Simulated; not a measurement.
BiIr: single-point calculation

The run: single-point calculation of BiIr (Fm-3m, 2 atoms in the cell). Method and program: DFT, PBE, PAW with the program's default frozen-core files, scalar-relativistic, no spin polarisation.

Its volume is 0.64 times that of the source entry. It belongs to a series of runs on one base structure; here: volume scaled by 0.641, to set the pressure. Figures and captions count atoms from 1; the log counts them from 0 in places.

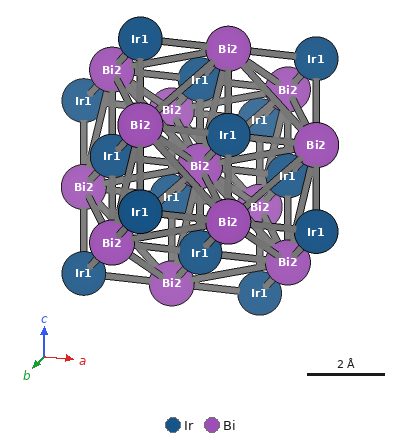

Fig. 1: The structure (ball-and-stick view of the cell 4 times as large as that of the calculation, set on its symmetry axes, seen at an oblique angle; atoms are numbered from 1 in the order of the input). An atom can appear more than once, as a periodic image.

### The input
```yaml
crystal:
  lattice:
    - [0.0, 2.4250330414, 2.4250330414]
    - [2.4250330414, 0.0, 2.4250330414]
    - [2.4250330414, 2.4250330414, 0.0]
  atoms:
    - { symbol: Ir, position: [0.0, 0.0, 0.0] }
    - { symbol: Bi, position: [0.5, 0.5, 0.5] }
kpoints:
  mp_grid: { grid: [14, 14, 14] }
scf:
  occupations: { method: fermi_dirac, width: 0.08 }
hamiltonian:
  xc: pbe
  pseudopotentials: { kind: paw }
output:
  forces: true
  stress: true
  eigenvalues: true
  write_density: true
  write_potential: true
  elf: true
  volumetric_format: npy
```

Run on 1 thread of Arm Neoverse V2, 112 GiB of memory available, shared host.

Command:
```bash
dft run input.yaml --threads 1 --pin off --max-ram 3584MiB --backend cpu --events-out ev --progress --plain --runs-dir out
```

### Log
```
Engine: dft, aarch64-unknown-linux-gnu
Pseudopotentials: kind: paw
Pseudopotential: Ir, paw, valence charge 17, recommended cutoff 420 eV (normal), Ir.paw
Pseudopotential: Bi, paw, valence charge 15, recommended cutoff 420 eV (normal), Bi.paw
Functional definition: PBE
  parameter kappa = 0.804
  parameter beta = 0.06672455060314922
  exchange = pbe_x(kappa = kappa, mu = beta*pi^2/3)
  correlation = pbe_c(beta = beta)
Crystal: 2 atoms, lattice volume = 28.522 Å³
Basis set: ecut = 420 eV, 537 PW (Γ), exchange–correlation on 48×48×48 points (8 copies of the dense FFT grid, shifted against one another)
Bands: 20, of which v1, the nominal top of the filled ones, is band 16 counted from 1 (15 counted from 0)
Symmetry: 48 space group operations
Space group: Fm-3m (ITA 225), of the structure as read, at distance tolerance 3.1e-5 Å
k-points: 104 of 2744
Non-local potential: Ir, projectors of the file, l = 0: 3, l = 1: 2, l = 2: 2, l = 3: 1
Non-local potential: Bi, projectors of the file, l = 0: 2, l = 1: 2, l = 2: 2, l = 3: 2
PAW form: soft (Blöchl's): semilocal exchange-correlation on the pseudo side does not see the compensation charge
PAW one-centre angular grid: Ir, 590 points (default); XC on 64 Gauss nodes
PAW one-centre angular grid: Bi, 590 points (default); XC on 64 Gauss nodes
Initial density: superposition of atomic densities (neutral atoms: chi_scale 0, normalization atom), corrected by the library's trained network
Initial wavefunctions: pseudopotential atomic-orbital guess
Functional: x = pbe(κ = 0.804, μ = 0.2195149727645171), c = pbe(β = 0.06672455060314922)
SCF iter   1: F=—  HF=-24325.605449 eV  |F-HF|=—  |Δ(HF+E_count)|=         —  Δρ=8.60e-3  dr2=2.22e-2  ethr=1.77e-3  ⟨swp⟩=5.2  Hψ=9271  notcnv=0
preconditioner: auto → Kerker (q_TF=auto, 2.781 Å⁻¹)  [metal: Δε(μ)=0.043 eV  Ē_g=19.414 eV  σ=0.080 eV  W_gap=0.13  n_scr=14 (ndim 8)  ℏωp=34.1 eV  f_vac=0.000  D(μ)=0.80/eV (n_scr^D=8)]
SCF iter   2: F=—  HF=-24325.602553 eV  |F-HF|=—  |Δ(HF+E_count)|=   2.90e-3  Δρ=3.89e-3  dr2=3.60e-3  ethr=6.92e-5  ⟨swp⟩=1.8  Hψ=3218  notcnv=0
SCF iter   3: F=—  HF=-24325.600678 eV  |F-HF|=—  |Δ(HF+E_count)|=   1.88e-3  Δρ=1.26e-3  dr2=3.98e-4  ethr=1.13e-5  ⟨swp⟩=2.0  Hψ=2605  notcnv=0
SCF iter   4: F=—  HF=-24325.600534 eV  |F-HF|=—  |Δ(HF+E_count)|=   1.44e-4  Δρ=2.39e-4  dr2=1.61e-5  ethr=1.24e-6  ⟨swp⟩=2.6  Hψ=3209  notcnv=0
SCF iter   5: F=—  HF=-24325.600540 eV  |F-HF|=—  |Δ(HF+E_count)|=   6.17e-6  Δρ=6.28e-5  dr2=8.09e-7  ethr=5.03e-8  ⟨swp⟩=1.9  Hψ=3135  notcnv=0
SCF iter   6: F=-24325.600540 eV  HF=-24325.600540 eV  |F-HF|=8.58e-9  |Δ(HF+E_count)|=   1.72e-7  Δρ=1.75e-5  dr2=5.71e-8  ethr=3.13e-10  ⟨swp⟩=11.3  Hψ=16797  notcnv=0
SCF 1 converged in 6 iterations: F = -24325.600540 eV  dr2 = 5.71e-8
  greatest PAW one-centre occupation: 1.005 electrons in one spin orbital (limit 2), on the Ir atom at site 0 (counted from 0), in its partial waves of l = 1
SCF converged after 6 iterations
Free energy (F): -24325.600540 eV
Harris-Foulkes:  -24325.600540 eV  (|F-HF|=8.58e-9)
Internal energy: -24325.584259 eV  (E = F + TS)
E sigma→0 (E₀):  -24325.592399 eV
Entropy (-TS):   -0.016282 eV (-8.141 meV/atom)
Fermi energy:    28.010103 eV
--- Per-component energies (eV) ---
  E_band       = 82.768330
  E_kinetic    = 963.966674
  E_local      = -2032.157860  (includes V_loc(G=0)·N_el)
  E_nonlocal   = 642.897001
  E_hartree    = 746.795529
  E_xc         = -429.688388
  E_vxc        = -458.908486  (∫ρ·V_xc dr)
  E_paw        = -19894.024691  (= ΣΔE_a)
  E_vpaw       = -526.612574  (= ΣTr[D̂ρ^β])
  E_aug_tail   = -0.000407  (compensation charges beyond the density's cutoff)
  E_ewald      = -4323.372117
  E_smearing   = -0.016282  (= −TS)
  E_closure    = 0.000000  (closes the sum)
  Σ components = -24325.600540   (vs F -24325.600540, Δ=0.00e0)
--- Forces (eV/Å), atoms counted from 1 ---
  atom   1  Ir    -0.00000000    -0.00000000     0.00000000
  atom   2  Bi     0.00000000    -0.00000000     0.00000000
  max |Σ_I F_I| component: 9.70e-29 eV/Å
--- Stress (GPa, compression-positive) ---
      162.481606       0.000000       0.000000
       -0.000000     162.481606      -0.000000
        0.000000       0.000000     162.481606
  P = ⅓ Tr σ = 162.4816 GPa (1624.816 kbar)
--- Band table (eV; the first three rows and the last of 104) ---
  k-point 0: bands = ["-64.4551", "-21.6604", "-21.6604", "-21.6604", "3.2646", "3.2646", "3.5435", "3.5435", "3.5435", "10.2615", "23.5491", "23.5491", "23.5491", "24.7968", "24.7968", "30.6347", "30.6347", "30.6347", "32.9583", "37.3288"]
  k-point 1: bands = ["-64.4549", "-21.6652", "-21.6620", "-21.6620", "3.2815", "3.2815", "3.5480", "3.5536", "3.5536", "10.3875", "23.3715", "23.5327", "23.5327", "24.5379", "24.5379", "30.0231", "31.0407", "31.0407", "33.1669", "37.9590"]
  k-point 2: bands = ["-64.4545", "-21.6784", "-21.6666", "-21.6666", "3.3288", "3.3288", "3.5609", "3.5829", "3.5829", "10.7623", "22.8366", "23.3087", "23.3087", "24.1385", "24.1385", "28.7792", "32.0401", "32.0401", "33.7005", "37.7968"]
  k-point 103: bands = ["-64.4520", "-21.7157", "-21.7086", "-21.7065", "3.3246", "3.5640", "3.5959", "3.7070", "3.8843", "14.3470", "20.7875", "20.9762", "21.0822", "25.4812", "26.0416", "26.1655", "26.9099", "28.7461", "37.1653", "39.0376"]
```

### File v_z.tsv
```
# z_ang	v_es[eV]	v_tot[eV]
# format = dft-planar-average/11
# xc	pbe
# density_cutoff_ev	1680
# datasets	Ir=:simpson_from_first_knot:soft	Bi=:simpson_from_first_knot:soft
# lattice	0.000000000	2.425033041	2.425033041
# lattice	2.425033041	0.000000000	2.425033041
# lattice	2.425033041	2.425033041	0.000000000
# sites	2
# site	77	0.000000000	0.000000000	0.000000000
# site	83	2.425033041	2.425033041	2.425033041
0.000000	1.107926e1	-3.896557e0
0.142896	1.126582e1	-3.649579e0
0.285793	1.178774e1	-2.954957e0
0.428689	1.252958e1	-1.952145e0
0.571586	1.330092e1	-8.826309e-1
0.714482	1.380947e1	-1.190691e-1
0.857379	1.370278e1	-6.457978e-2
1.000275	1.281692e1	-8.674589e-1
1.143172	1.128621e1	-2.369045e0
1.286068	9.485657e0	-4.190748e0
1.428964	7.895797e0	-5.837770e0
1.571861	6.868595e0	-6.927063e0
1.714757	6.520910e0	-7.302607e0
1.857654	6.868595e0	-6.927063e0
2.000550	7.895797e0	-5.837770e0
2.143447	9.485657e0	-4.190748e0
2.286343	1.128621e1	-2.369045e0
2.429240	1.281692e1	-8.674589e-1
2.572136	1.370278e1	-6.457978e-2
2.715032	1.380947e1	-1.190691e-1
2.857929	1.330092e1	-8.826309e-1
3.000825	1.252958e1	-1.952145e0
3.143722	1.178774e1	-2.954957e0
3.286618	1.126582e1	-3.649579e0
```

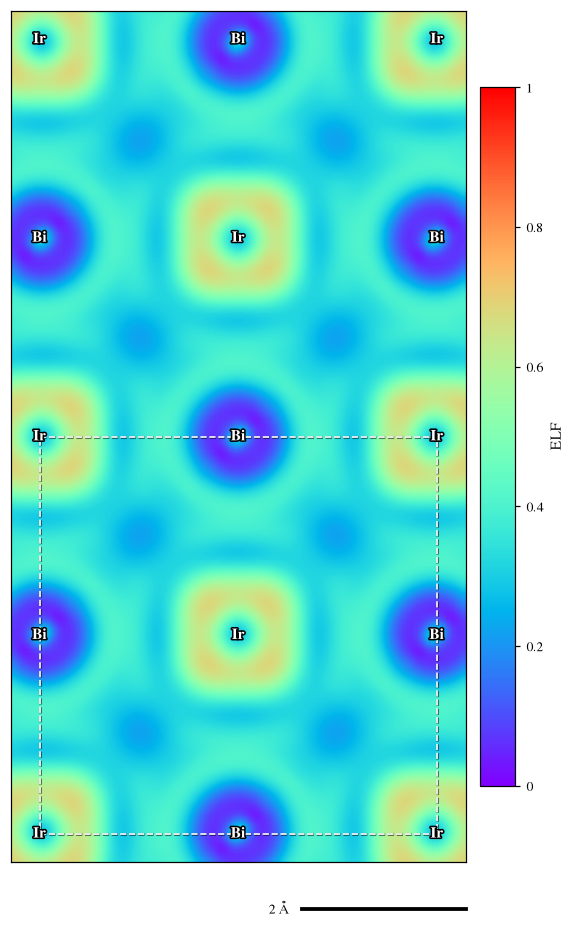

Fig. 2: ELF on the (100) plane of the conventional cell. The section cuts through Ir and Bi sites. Bi–Ir (2.43 Å): the ELF is about 0.35 at the midpoint, which marks nearly free electrons, as in a simple metal. Bi–Bi (3.43 Å): the ELF is about 0.20 at the midpoint; no localised pair between them. The strong features right at Ir lie inside the PAW spheres (semicore, d or f shells) and say nothing about bonding. In a PAW calculation such maps are meaningful between the atoms, not at the nuclei.

### Summary

```json
{"quantity": "outcome", "value": "converged"}
{"quantity": "space group (tolerance 0.01 Å)", "value": "Fm-3m (225)"}
{"quantity": "electrons treated", "value": "32"}
{"quantity": "free energy", "value": "−24325.6005 eV"}
{"quantity": "Fermi energy", "value": "28.010 eV"}
{"quantity": "pressure", "value": "162.48 GPa"}
{"quantity": "largest force (length of the vector)", "value": "under 0.001 eV/Å"}
{"quantity": "wall time", "value": "3.5 s"}
{"quantity": "peak memory", "value": "0.32 GiB"}
```

### Notes

Spin–orbit coupling is left out, which matters for Bi and Ir. The cell is under a pressure of 162 GPa at this level, so it is not at its equilibrium volume.
